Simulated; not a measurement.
# Bands, cutoff and cost in G0W0 for MgO (4H polytype) (P6_3mc)

How do accuracy and time trade against each other in G0W0 on MgO (4H polytype) (P6_3mc)?

Calculated with an electronic-structure code; G0W0 on LDA, plane waves, PAW; PAW set soft_1.

The structure was built from a prototype and need not be the compound's stable phase.

**1. Starting point**

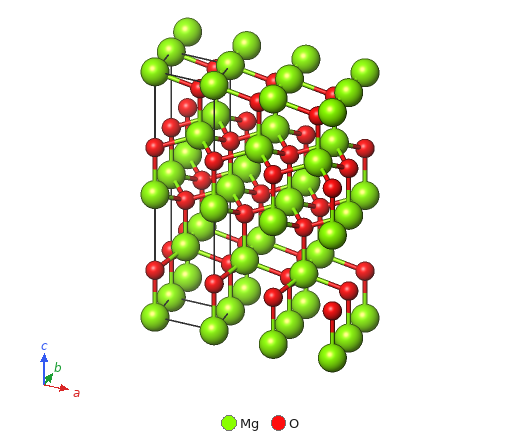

The starting structure, seen slightly off an axis (magnesium green, oxygen red). 3×2×1 cells are drawn. Bonds to atoms that aren't drawn are left out. Some periodic images of atoms are drawn too.

The structure was relaxed with LDA. This is not the form that MgO usually takes at ambient conditions. The runs that relaxed it are not among those shown.

**2. 45 empty bands, screening to 36 eV**

G0W0 replaces the xc potential by the self-energy, built once from these orbitals. Only a window of levels is corrected, while the sums run over the empty bands that the input names. This step takes PAW set soft_1 files.

input.yaml reads:

```yaml
crystal:
  lattice:
    - [3.2156474705, 0.0, 0.0]
    - [-1.6078237353, 2.7848323991, 0.0]
    - [0.0, 0.0, 10.2832698745]
  atoms:
    - { symbol: Mg, position: [0.0, 0.0, -0.0022218417] }
    - { symbol: Mg, position: [0.3333333333, 0.6666666667, 0.2491126581] }
    - { symbol: Mg, position: [0.0, 0.0, 0.4977781583] }
    - { symbol: Mg, position: [0.6666666667, 0.3333333333, 0.7491126581] }
    - { symbol: O, position: [0.0, 0.0, 0.1892272191] }
    - { symbol: O, position: [0.3333333333, 0.6666666667, 0.4388819645] }
    - { symbol: O, position: [0.0, 0.0, 0.6892272191] }
    - { symbol: O, position: [0.6666666667, 0.3333333333, 0.9388819645] }
kpoints:
  mp_grid: { grid: [6, 6, 2] }
hamiltonian:
  xc: lda
  pseudopotentials: { kind: paw, paw: { folder: soft_1 }, xc_functional: pbe }
scf:
  occupations: { method: fixed }
gw:
  n_empty_bands: 45
  ecut_chi: 36
  qp_bands: [v2, c2]
  qp_kpoints: band_edges
  screening: { model: contour_deformation }
```

Launch:

```console
> dft run input.yaml --threads 4 --pin off --max-ram 17510MiB --backend cpu --events-out ev --progress --plain --runs-dir out
```

Numbers of over 12 decimals in the logs are rounded to 6 here.

Log:

```text
Engine: dft, aarch64-unknown-linux-gnu
Pseudopotentials: kind: paw
Pseudopotential: Mg, paw, valence charge 10, recommended cutoff 420 eV (normal), soft_1/Mg.paw
Pseudopotential: O, paw, valence charge 6, recommended cutoff 420 eV (normal), soft_1/O.paw
Functional definition: SPW92
  exchange = slater_x
  correlation = pw_c
Crystal: 8 atoms, lattice volume = 92.087 Å³
Basis set: ecut = 420 eV, 1823 PW (Γ)
Bands: 40, of which v1, the nominal top of the filled ones, is band 32 counted from 1 (31 counted from 0)
Symmetry: 12 space group operations
Space group: P63mc (ITA 186), of the structure as read, at distance tolerance 4.5e-5 Å
k-points: 14 of 72
Non-local potential: Mg, projectors of the file, l = 0: 3, l = 1: 2, l = 2: 1
Non-local potential: O, projectors of the file, l = 0: 2, l = 1: 2, l = 2: 1
PAW form: soft (Blöchl's): semilocal exchange-correlation on the pseudo side does not see the compensation charge
PAW frozen core: Mg, regenerated for the run's functional, and the local potential with it (the file was generated under x = pbe(κ = 0.804, μ = 0.219515), c = pbe(β = 0.066725))
PAW frozen core: O, regenerated for the run's functional, and the local potential with it (the file was generated under x = pbe(κ = 0.804, μ = 0.219515), c = pbe(β = 0.066725))
PAW one-centre angular grid: Mg, 110 points (default); XC on 64 Gauss nodes
PAW one-centre angular grid: O, 110 points (default); XC on 64 Gauss nodes
Initial density: superposition of atomic densities (chi_scale 0.1, normalization cell, long waves kept (reshape's long-wave potential 0.00 eV rms))
Initial wavefunctions: pseudopotential atomic-orbital guess
Functional: x = slater, c = lda
SCF iter   1: F=—  HF=-9839.929460 eV  |F-HF|=—  |Δ(HF+E_count)|=         —  Δρ=6.64e-2  dr2=3.40e0  ethr=3.10e-3  ⟨swp⟩=4.6  Hψ=2092  notcnv=0  defer=79
preconditioner: auto → Resta (q_TF=auto, 2.568 Å⁻¹)  ε∞=3.3  [insulator: Δε(μ)=4.017 eV  Ē_g=14.446 eV  n_scr=38 (ndim 8)  ℏωp=21.9 eV  f_vac=0.000  ε∞_Penn≈3.3]
SCF iter   2: F=—  HF=-9839.187377 eV  |F-HF|=—  |Δ(HF+E_count)|=   7.42e-1  Δρ=3.56e-2  dr2=1.04e0  ethr=3.10e-3  ⟨swp⟩=2.4  Hψ=998  notcnv=0  defer=73
SCF iter   3: F=—  HF=-9838.991077 eV  |F-HF|=—  |Δ(HF+E_count)|=   1.96e-1  Δρ=9.17e-3  dr2=9.06e-2  ethr=1.63e-3  ⟨swp⟩=2.9  Hψ=924  notcnv=0  defer=79
SCF iter   4: F=—  HF=-9838.976224 eV  |F-HF|=—  |Δ(HF+E_count)|=   1.49e-2  Δρ=4.79e-3  dr2=1.49e-2  ethr=1.42e-4  ⟨swp⟩=2.0  Hψ=754  notcnv=0  defer=83
SCF iter   5: F=—  HF=-9838.973413 eV  |F-HF|=—  |Δ(HF+E_count)|=   2.81e-3  Δρ=9.84e-4  dr2=5.58e-4  ethr=2.33e-5  ⟨swp⟩=2.0  Hψ=732  notcnv=0  defer=84
SCF iter   6: F=—  HF=-9838.973826 eV  |F-HF|=—  |Δ(HF+E_count)|=   4.13e-4  Δρ=4.14e-4  dr2=1.17e-4  ethr=8.72e-7  ⟨swp⟩=2.0  Hψ=725  notcnv=0  defer=84
SCF iter   7: F=—  HF=-9838.973803 eV  |F-HF|=—  |Δ(HF+E_count)|=   2.31e-5  Δρ=7.21e-5  dr2=2.61e-6  ethr=1.82e-7  ⟨swp⟩=2.0  Hψ=716  notcnv=0  defer=53
SCF iter   8: F=—  HF=-9838.973807 eV  |F-HF|=—  |Δ(HF+E_count)|=   3.32e-6  Δρ=1.19e-5  dr2=1.34e-7  ethr=4.08e-9  ⟨swp⟩=2.1  Hψ=696  notcnv=0  defer=51
SCF iter   9: F=-9838.973807 eV  HF=-9838.973807 eV  |F-HF|=2.55e-11  |Δ(HF+E_count)|=   4.68e-8  Δρ=2.40e-6  dr2=4.77e-9  ethr=1.56e-10  ⟨swp⟩=9.1  Hψ=2136  notcnv=0
SCF 1 converged in 9 iterations: F = -9838.973807 eV  dr2 = 4.77e-9
  greatest PAW one-centre occupation: 1.000 electrons in one spin orbital (limit 2), on the Mg atom at site 1 (counted from 0), in its partial waves of l = 1
NSCF: frozen V_eff on 14 k-points
G₀W₀ screening: q 1/14
[... further progress lines ...]
SCF converged after 9 iterations
Free energy (F): -9838.973807 eV
Harris-Foulkes:  -9838.973807 eV  (|F-HF|=2.55e-11)
Internal energy: -9838.973807 eV  (E = F + TS)
E sigma→0 (E₀):  -9838.973807 eV
Fermi energy:    4.611325 eV
--- Per-component energies (eV) ---
  E_band       = -1335.786040
  E_kinetic    = 966.329991
  E_local      = -7756.037300  (includes V_loc(G=0)·N_el)
  E_nonlocal   = 998.851990
  E_hartree    = 2655.257759
  E_xc         = -394.039482
  E_vxc        = -508.302978  (∫ρ·V_xc dr)
  E_paw        = -1723.422776  (= ΣΔE_a)
  E_vpaw       = -347.147582  (= ΣTr[D̂ρ^β])
  E_aug_tail   = 0.002105  (compensation charges beyond the density's cutoff)
  E_ewald      = -4586.905697
  E_core_change = 0.989603  (= ΣΔE_core)
  E_smearing   = -0.000000  (= −TS)
  E_closure    = -0.000000  (closes the sum)
  Σ components = -9838.973807   (vs F -9838.973807, Δ=0.00e0)
--- Band table (eV; the first three rows and the last of 14) ---
  k-point 0: bands = [... 28 lower, 4.3725, 4.4797, 4.4797, 4.6113, 8.3017, 10.6519, 10.7592, 13.3453, ... 4 higher]
  k-point 1: bands = [... 28 lower, 4.4453, 4.4453, 4.4453, 4.4453, 9.1441, 9.1441, 12.2688, 12.2688, ... 4 higher]
  k-point 2: bands = [... 28 lower, 4.2568, 4.2715, 4.4653, 4.5495, 9.4860, 11.1724, 11.3271, 13.7028, ... 4 higher]
  k-point 13: bands = [... 28 lower, 4.0130, 4.0130, 4.0663, 4.0663, 12.5470, 12.5470, 13.1681, 13.1681, ... 4 higher]
--- G₀W₀: contour deformation, 6 samples at zero and on the imaginary axis and 2 off it, 72 q-points, 45 empty bands' worth ---
  eigenvalues of the whole cell's RPA ε∞ on this k-mesh (on a slab, of 1 + 4πα/V) = 2.9293, 2.9293, 2.9671; static W/v taken at q = 0 is 0.340126
  bands read: the sum over 77 bands ends inside a degenerate multiplet in 8 slots, whose members it reads at an even weight; the widest, k=1: bands 77 to 80 (counted from 1) at 1/4 each
  gw.qp_kpoints: band_edges: 13 of 14 stored k-points solved, in 1 pass; an edge of the gap read off the rows below is read off those points alone
    valence top: of the k-points left out ik 13 came nearest to being solved in a further pass, in band 32 (counted from 1, as in the quasiparticle table): it holds the edge there only if its correction is more favourable than any solved in that band by at least 0.545 eV; those differ by 0.092 eV
    conduction bottom: of the k-points left out ik 13 came nearest to being solved in a further pass, in band 33 (counted from 1, as in the quasiparticle table): it holds the edge there only if its correction is more favourable than any solved in that band by at least 4.245 eV; those differ by 0.424 eV
    ik  band        ε_KS         Σx   Σc(E_QP)       V_xc       Z   E_QP_lin       E_QP  E_QP is
     0    31      4.4797   -25.7866     4.6270   -20.2625  0.7766     3.5703     3.5826  root
     0    32      4.6113   -25.8559     4.6031   -20.3798  0.7774     3.7270     3.7384  root
     0    33      8.3017    -7.8322    -3.1326   -12.2311  0.8453     9.5822     9.5680  root
     0    34     10.6519    -9.3072    -3.2052   -14.1301  0.8272    12.3008    12.2696  root
     1    31      4.4453   -25.7913     4.6446   -20.2396  0.7761     3.5255     3.5381  root
     1    32      4.4453   -25.7913     4.6446   -20.2396  0.7761     3.5255     3.5381  root
     1    33      9.1441    -9.1078    -2.9691   -13.4663  0.8371    10.5517    10.5336  root
     1    34      9.1441    -9.1078    -2.9691   -13.4663  0.8371    10.5517    10.5336  root
     2    31      4.4653   -25.8743     4.6591   -20.3088  0.7761     3.5463     3.5589  root
     2    32      4.5495   -25.8509     4.6316   -20.3295  0.7766     3.6477     3.6597  root
     2    33      9.4860    -9.3494    -2.9818   -13.7766  0.8347    10.9518    10.9314  root
     2    34     11.1724    -9.1799    -3.2836   -14.1407  0.8233    12.8858    12.8497  root
     3    31      4.4054   -25.8241     4.6688   -20.2355  0.7755     3.4725     3.4856  root
     3    32      4.4054   -25.8241     4.6688   -20.2355  0.7755     3.4725     3.4856  root
     3    33     10.0315    -9.5050    -3.0404   -14.0746  0.8310    11.5855    11.5607  root
     3    34     10.0315    -9.5050    -3.0404   -14.0746  0.8310    11.5855    11.5607  root
     4    31      4.3633   -25.7300     4.6782   -20.1201  0.7747     3.4179     3.4316  root
     4    32      4.3764   -25.8716     4.6915   -20.2482  0.7751     3.4310     3.4445  root
     4    33     11.3730    -8.7131    -3.3492   -13.7523  0.8244    13.1004    13.0630  root
     4    34     11.6126    -6.7743    -3.4612   -11.8650  0.8287    13.2759    13.2421  root
     5    31      4.2856   -25.7736     4.6976   -20.1265  0.7743     3.3219     3.3362  root
     5    32      4.2856   -25.7736     4.6976   -20.1265  0.7743     3.3219     3.3362  root
     5    33     11.4083    -7.9547    -3.3822   -12.9980  0.8268    13.1044    13.0692  root
     5    34     11.4083    -7.9547    -3.3822   -12.9980  0.8268    13.1044    13.0692  root
[...]
11    31      4.2604   -25.7028     4.6957   -20.0518  0.7739     3.2905     3.3050  root
    11    32      4.2604   -25.7028     4.6957   -20.0518  0.7739     3.2905     3.3050  root
    11    33     12.0352    -6.1003    -3.5226   -11.2711  0.8277    13.7193    13.6834  root
    11    34     12.0352    -6.1003    -3.5226   -11.2711  0.8277    13.7193    13.6834  root
    12    31      3.9959   -25.3362     4.7126   -19.6133  0.7716     2.9685     2.9856  root
    12    32      4.3148   -25.8502     4.6885   -20.2209  0.7745     3.3602     3.3741  root
    12    33     12.5573    -5.7027    -3.6285   -11.0024  0.8228    14.2688    14.2286  root
    12    34     12.5573    -5.7027    -3.6285   -11.0024  0.8228    14.2688    14.2286  root
```

Wall time 19 s (4 threads of Arm Neoverse V1, shared host); peak memory 0.43 GiB; 69 s of CPU time.

The column dr2 measures how far the density is from self-consistency, as an energy; F and HF (Harris–Foulkes) agree once it is small.

Numbers from this step:

* bands summed: 77
* RPA ε∞ on this mesh (eigenvalues): 2.929, 2.929, 2.967
* plane waves in the screening matrix: 53
* q-points in the mesh: 72
* G0W0 gap on the mesh: 5.830 eV
* k of the valence top: 0, 0, 0
* k of the conduction bottom: 0, 0, 0
* starting gap on the mesh: 3.690 eV
* Z at the valence top: 0.7774
* Z at the conduction bottom: 0.8453
* least direct G0W0 gap on the computed points: 5.830 eV

The gap on the mesh goes from 3.69 eV to 5.83 eV, a correction of +2.14 eV. Between the two edge states, bare exchange in place of the xc potential would open the gap by 9.87 eV, and correlation takes back 7.74 eV.

**3. 127 empty bands, screening to 72 eV**

Another rung: the empty bands reach about as high as the screening cutoff, so the two stay in balance.

input.yaml, as its differences from that of step 2:

```diff
@@ -22,4 +22,4 @@
 gw:
-  n_empty_bands: 45
-  ecut_chi: 36
+  n_empty_bands: 127
+  ecut_chi: 72
   qp_bands: [v2, c2]
```

Log:

```text
[...]
Crystal: 8 atoms, lattice volume = 92.087 Å³
Basis set: ecut = 420 eV, 1823 PW (Γ)
Bands: 40, of which v1, the nominal top of the filled ones, is band 32 counted from 1 (31 counted from 0)
Symmetry: 12 space group operations
[...]
k-points: 14 of 72
[...]
SCF iter   1: F=—  HF=-9839.929460 eV  |F-HF|=—  |Δ(HF+E_count)|=         —  Δρ=6.64e-2  dr2=3.40e0  ethr=3.10e-3  ⟨swp⟩=4.6  Hψ=2092  notcnv=0  defer=79
[...]
SCF iter   9: F=-9838.973807 eV  HF=-9838.973807 eV  |F-HF|=2.55e-11  |Δ(HF+E_count)|=   4.68e-8  Δρ=2.40e-6  dr2=4.77e-9  ethr=1.56e-10  ⟨swp⟩=9.1  Hψ=2136  notcnv=0
SCF 1 converged in 9 iterations: F = -9838.973807 eV  dr2 = 4.77e-9
[...]
NSCF: frozen V_eff on 14 k-points
G₀W₀ screening: q 1/14
[... further progress lines ...]
SCF converged after 9 iterations
Free energy (F): -9838.973807 eV
[...]
Internal energy: -9838.973807 eV  (E = F + TS)
E sigma→0 (E₀):  -9838.973807 eV
Fermi energy:    4.611325 eV
[...]
--- Band table (eV; the first three rows and the last of 14) ---
  k-point 0: bands = [... 28 lower, 4.3725, 4.4797, 4.4797, 4.6113, 8.3017, 10.6519, 10.7592, 13.3453, ... 4 higher]
  k-point 1: bands = [... 28 lower, 4.4453, 4.4453, 4.4453, 4.4453, 9.1441, 9.1441, 12.2688, 12.2688, ... 4 higher]
  k-point 2: bands = [... 28 lower, 4.2568, 4.2715, 4.4653, 4.5495, 9.4860, 11.1724, 11.3271, 13.7028, ... 4 higher]
  k-point 13: bands = [... 28 lower, 4.0130, 4.0130, 4.0663, 4.0663, 12.5470, 12.5470, 13.1681, 13.1681, ... 4 higher]
[...]
0    31      4.4797   -25.7866     4.6115   -20.2625  0.7681     3.5551     3.5671  root
     0    32      4.6113   -25.8559     4.5831   -20.3798  0.7689     3.7071     3.7184  root
     0    33      8.3017    -7.8322    -3.2834   -12.2311  0.8421     9.4274     9.4172  root
     0    34     10.6519    -9.3072    -3.3804   -14.1301  0.8220    12.1174    12.0943  root
     1    31      4.4453   -25.7913     4.6279   -20.2396  0.7677     3.5090     3.5214  root
     1    32      4.4453   -25.7913     4.6279   -20.2396  0.7677     3.5090     3.5214  root
     1    33      9.1441    -9.1078    -3.1232   -13.4663  0.8326    10.3928    10.3795  root
     1    34      9.1441    -9.1078    -3.1232   -13.4663  0.8326    10.3928    10.3795  root
[...]
12    31      3.9959   -25.3362     4.6828   -19.6133  0.7650     2.9385     2.9558  root
    12    32      4.3148   -25.8502     4.6620   -20.2209  0.7668     3.3336     3.3476  root
    12    33     12.5573    -5.7027    -3.8934   -11.0024  0.8195    13.9902    13.9635  root
    12    34     12.5573    -5.7027    -3.8934   -11.0024  0.8195    13.9902    13.9635  root
```

Run time: 50 s. Hardware: 4 threads; peak memory 0.69 GiB; 3.1 min of CPU time.

Numbers from this step:

```yaml
bands_summed: 159
rpa_eps_infinity_on_this_mesh_eigenvalues: 2.948, 2.948, 2.980
plane_waves_in_the_screening_matrix: 135
q_points_in_the_mesh: 72
g0w0_gap_on_the_mesh: 5.699 eV
k_of_the_valence_top: 0, 0, 0
k_of_the_conduction_bottom: 0, 0, 0
starting_gap_on_the_mesh: 3.690 eV
z_at_the_valence_top: 0.7689
z_at_the_conduction_bottom: 0.8421
least_direct_g0w0_gap_on_the_computed_points: 5.699 eV
```

Against the run with 6×6×2 mesh, 45 empty bands, screening to 36 eV, PAW set soft_1 files, the gap moves by −0.13 eV.

**4. 274 empty bands, screening to 120 eV**

input.yaml, as its differences from that of step 3:

```diff
@@ -22,4 +22,4 @@
 gw:
-  n_empty_bands: 127
-  ecut_chi: 72
+  n_empty_bands: 274
+  ecut_chi: 120.0
   qp_bands: [v2, c2]
```

Log:

```text
[...]
Crystal: 8 atoms, lattice volume = 92.087 Å³
Basis set: ecut = 420 eV, 1823 PW (Γ)
Bands: 40, of which v1, the nominal top of the filled ones, is band 32 counted from 1 (31 counted from 0)
Symmetry: 12 space group operations
[...]
k-points: 14 of 72
[...]
1    34      9.1441    -9.1078    -3.1915   -13.4663  0.8304    10.3225    10.3111  root
[...]
12    31      3.9959   -25.3362     4.4897   -19.6133  0.7610     2.7380     2.7627  root
    12    32      4.3148   -25.8502     4.4561   -20.2209  0.7624     3.1208     3.1418  root
    12    33     12.5573    -5.7027    -4.0079   -11.0024  0.8194    13.8707    13.8491  root
    12    34     12.5573    -5.7027    -4.0079   -11.0024  0.8194    13.8707    13.8491  root
[key lines of the parts left out:]
SCF converged after 9 iterations
Free energy (F): -9838.973807 eV
Fermi energy:    4.611325 eV
```

It took 3.3 min on 4 threads; peak memory 1.4 GiB; 12 min of CPU time.

Numbers from this step:

```
bands summed                                 : 306
RPA ε∞ on this mesh (eigenvalues)            : 2.927, 2.927, 2.962
plane waves in the screening matrix          : 265
G0W0 gap on the mesh                         : 5.888 eV
k of the valence top                         : 0, 0, 0
k of the conduction bottom                   : 0, 0, 0
starting gap on the mesh                     : 3.690 eV
least direct G0W0 gap on the computed points : 5.888 eV
```

Against the run with 6×6×2 mesh, 127 empty bands, screening to 72 eV, PAW set soft_1 files, the gap moves by +0.19 eV.

(Part 1 of 2 ends here.)

[Paths, hosts, dates, memory and timing lines, banners, echoed tables and standing remarks are left out of the program output.]

[Logs are printed without paths, hosts, clocks, repeated set-up lines and the standing remarks that a program may print on its own settings, such as how far it seeks lower states.]

[Runs of the session that timed out or met a known fault of the program may be left out.]

[Cells called generated may have been cut or substituted from an entry of the Crystallography Open Database or the Materials Project.]

[Hosts, paths, dates, database ids (printed as entryN), source tags and the programs' standing remarks are cut or masked in the printed files.]
